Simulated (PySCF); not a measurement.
| atom | x (Å) | y (Å) | z (Å) |
| --- | --- | --- | --- |
| C | -3.9607 | 0.6592 | -0.4783 |
| C | -2.8668 | 0.1784 | -0.3341 |
| C | -1.6085 | -0.4139 | -0.1571 |
| N | -0.5390 | 0.2716 | -0.3188 |
| C | 0.6911 | -0.2420 | -0.1615 |
| F | 0.7971 | -1.5564 | 0.1870 |
| C | 1.8078 | 0.4912 | -0.3353 |
| C | 3.1543 | -0.0349 | -0.1708 |
| O | 4.1597 | 0.6128 | -0.3254 |
| H | -4.9132 | 1.0829 | -0.6050 |
| H | -1.6178 | -1.4741 | 0.1212 |
| H | 1.6933 | 1.5276 | -0.6117 |
| H | 3.1983 | -1.1018 | 0.1146 |

Geometry: GFN2-xTB.

These are results of PBE0/pcSseg-1, SCF density, gas phase, non-relativistic in PySCF 2.14.0, not measurements.

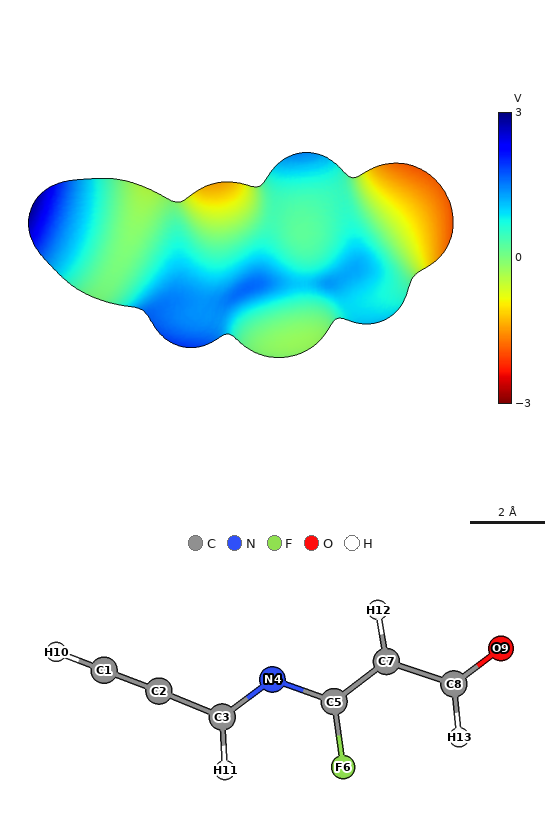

C6H4FNO (SMILES C#C/C=N/C(F)=C/C=O). The electrostatic potential painted on the density surface at 0.004 e/bohr³, seen across its widest extent; red is negative and blue positive. The bare structure is drawn below in the same view.

Question: Where is the surface potential most negative and most positive?

Answer: The most negative region (about −1.9 V) lies over O9, the most positive (about +2.7 V) over H10. O9 is a likely acceptor of a hydrogen bond.

Run time: the PBE0/pcSseg-1 NMR shielding run behind this (13 atoms in its input) took 49 s (wall time) on one thread (processor not recorded).
